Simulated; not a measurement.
Single-point calculation, with input and output: VCl3O (charge +1)

The run: single-point calculation of VCl3O, charge +1, multiplicity 2. Method and program: CCSD(T)/cc-pVDZ, UHF.

The geometry is that of the parent species in another charge or spin state. The geometry comes from this level: PBE0-D4/def2-TZVP.

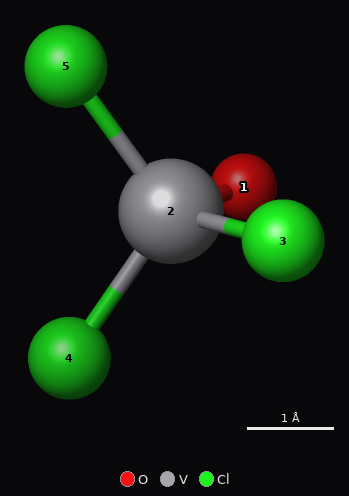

The structure (ball-and-stick view, seen at a tilt; atoms are numbered from 1 in the order of the input). Sticks mark near contacts.

Input:
```yaml
crystal:
  periodic: [false, false, false]
  atoms:
    - {symbol: O, position_ang: [0.181800, -1.400850, 0.816180]}
    - {symbol: V, position_ang: [0.010330, -0.079640, 0.046420]}
    - {symbol: Cl, position_ang: [-1.215930, 1.214750, 1.207020]}
    - {symbol: Cl, position_ang: [-0.911920, -0.510400, -1.821740]}
    - {symbol: Cl, position_ang: [1.935710, 0.776150, -0.247870]}
basis:
  gaussian:
    orbitals: cc-pVDZ
total_charge: 1
magnetization:
  spin_polarized: true
  initial_magnetization: 1
correlation:
  method: ccsd_t
  frozen_orbitals: {Cl: 5, O: 1, V: 5}
scf:
  omitted_lower_state_checks: [cluster_reference, increment]
```

Run on 1 thread of Arm Neoverse V2, 24 GiB of memory available, shared host.

Launched with:
```bash
dft run job.yaml --threads 1 --pin off --max-ram 3480MiB --events-out events.jsonl --progress --plain --runs-dir runs
```

Output:
```
Functional definition: HF
  name "HF"
  exchange = exact_x
  correlation = 0
these checks for a lower state are left out or cut short: cluster_reference, increment
1181 factors; integrals over basis functions are off by at most 6.5e-4 eV
mean field evaluation 1: about -65181.5683 eV, gradient 5.6e1 eV
mean field evaluation 2: about -65181.5751 eV, gradient 5.6e1 eV
mean field evaluation 4: about -65193.2340 eV, gradient 2.5e1 eV
mean field evaluation 8: about -65195.5730 eV, gradient 1.5e0 eV
mean field evaluation 16: about -65196.6226 eV, gradient 1.8e0 eV
mean field evaluation 32: about -65133.9874 eV, gradient 1.1e2 eV
mean field evaluation 64: about -65142.7743 eV, gradient 8.9e1 eV
mean field evaluation 96: about -65151.2684 eV, gradient 8.0e1 eV
mean field evaluation 128: about -65196.3308 eV, gradient 2.6e-4 eV
mean field evaluation 160: about -65196.4022 eV, gradient 1.0e-2 eV
mean field evaluation 192: about -65196.3304 eV, gradient 1.2e-1 eV
mean field evaluation 224: about -65196.3302 eV, gradient 2.4e-1 eV
mean field evaluation 256: about -65196.7693 eV, gradient 7.7e-1 eV
mean field evaluation 288: about -65196.6453 eV, gradient 3.3e0 eV
mean field evaluation 320: about -65195.4854 eV, gradient 3.4e0 eV
mean field evaluation 352: about -65196.8200 eV, gradient 3.2e-2 eV
mean field evaluation 384: about -65193.0921 eV, gradient 7.9e0 eV
mean field evaluation 416: about -65196.6346 eV, gradient 3.1e0 eV
mean field evaluation 448: about -65196.7520 eV, gradient 3.4e-1 eV
mean field evaluation 480: about -65195.6578 eV, gradient 5.7e0 eV
mean field evaluation 512: about -65196.5576 eV, gradient 1.4e0 eV
mean field evaluation 544: about -65195.5636 eV, gradient 1.5e0 eV
mean field evaluation 576: about -65195.1708 eV, gradient 3.6e0 eV
mean field evaluation 608: about -65195.8694 eV, gradient 2.6e0 eV
mean field -65196.82039268 eV, -2395.9389574388 hartree, gradient 7.1e-6 eV, S^2 2.238667; 28 other end points of the search recorded, 0 dependent functions left out
21 core orbitals not correlated: weight in the atoms' cores, before any rotation towards them, 1.000 or more for the frozen orbitals, at most 0.000 for the correlated occupied ones
reference -65196.82039268 eV, -2395.9389574388 hartree; 20, 19 occupied and 70, 71 virtual orbitals, 1181 factors
second order -24.82251672 eV of doubles, -0.00000000 eV of singles
cycle   1  -24.34040253 eV  change    4.8e-1 eV  update   3.1e-1
cycle   2  -25.94386134 eV  change    -1.6e0 eV  update   1.7e-1
cycle   3  -27.02489040 eV  change    -1.1e0 eV  update   1.3e-1
cycle   4  -27.76162773 eV  change   -7.4e-1 eV  update   9.0e-2
cycle   5  -27.95748204 eV  change   -2.0e-1 eV  update   4.7e-2
cycle   6  -28.11725854 eV  change   -1.6e-1 eV  update   2.4e-2
cycle   7  -28.17957393 eV  change   -6.2e-2 eV  update   1.4e-2
cycle   8  -28.19861867 eV  change   -1.9e-2 eV  update   1.0e-2
cycle   9  -28.23465824 eV  change   -3.6e-2 eV  update   7.2e-3
cycle  10  -28.22502519 eV  change    9.6e-3 eV  update   5.2e-3
cycle  11  -28.23220453 eV  change   -7.2e-3 eV  update   4.4e-3
cycle  12  -28.22859727 eV  change    3.6e-3 eV  update   3.7e-3
cycle  13  -28.22900154 eV  change   -4.0e-4 eV  update   3.4e-3
cycle  14  -28.23086982 eV  change   -1.9e-3 eV  update   3.0e-3
cycle  15  -28.23341259 eV  change   -2.5e-3 eV  update   2.5e-3
cycle  16  -28.23312100 eV  change    2.9e-4 eV  update   2.0e-3
cycle  17  -28.23358220 eV  change   -4.6e-4 eV  update   1.6e-3
cycle  18  -28.23382799 eV  change   -2.5e-4 eV  update   1.2e-3
cycle  19  -28.23527608 eV  change   -1.4e-3 eV  update   8.8e-4
cycle  20  -28.23697827 eV  change   -1.7e-3 eV  update   5.6e-4
cycle  21  -28.23815540 eV  change   -1.2e-3 eV  update   3.7e-4
cycle  22  -28.23858398 eV  change   -4.3e-4 eV  update   2.6e-4
cycle  23  -28.23909231 eV  change   -5.1e-4 eV  update   1.9e-4
cycle  24  -28.23925077 eV  change   -1.6e-4 eV  update   1.3e-4
cycle  25  -28.23950569 eV  change   -2.5e-4 eV  update   9.0e-5
cycle  26  -28.23957823 eV  change   -7.3e-5 eV  update   6.1e-5
cycle  27  -28.23964733 eV  change   -6.9e-5 eV  update   4.4e-5
cycle  28  -28.23967322 eV  change   -2.6e-5 eV  update   3.7e-5
cycle  29  -28.23968474 eV  change   -1.2e-5 eV  update   3.1e-5
perturbative correction -1.96456525 eV, -0.0721964415 hartree
Total energy: -65227.02464267 eV, -2397.0489431530 hartree
Checks for a lower state left out: cluster_reference, increment
```

Summary:

```tsv
quantity	value
outcome	converged
total energy	−2397.048943 hartree
SCF energy	−2395.938957 hartree
MP2 energy	−2396.851168 hartree
CCSD energy	−2396.976747 hartree
correlation energy	−1.109986 hartree
(T) correction	−0.072196 hartree
basis functions	111
T1 diagnostic	0.109
⟨S²⟩	2.239
SCF solution under orbital rotations	stable
wall time	6.8 min
peak memory	1.1 GiB
```

Notes:

⟨S²⟩ is 2.24 against 0.75 for a pure state: the solution is spin-contaminated.
